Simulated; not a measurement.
# Bands of BP along high-symmetry lines

A single layer of BP with a hexagonal cell, flat; a = 3.206 Å in the plane. These bands were calculated with the PBE functional (a plane-wave cutoff of 420 eV and 9 × 9 × 1 k-points). Dots are the computed points. Zero is the top of the valence band.

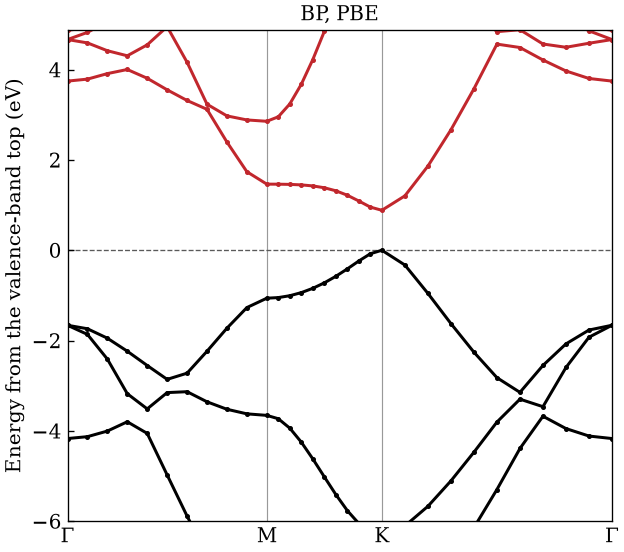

Both band edges lie at K on this path. The gap is 0.89 eV and direct on this path, to within 0.01 eV. Gaps from PBE tend to fall short of measured ones, often by a third or more.

Cost of the run (SCF and bands, PBE, BP, 2 atoms, k-mesh 9×9×1, cutoff 420 eV): 1.8 s of wall time on 4 threads of Arm Neoverse V1, shared host.
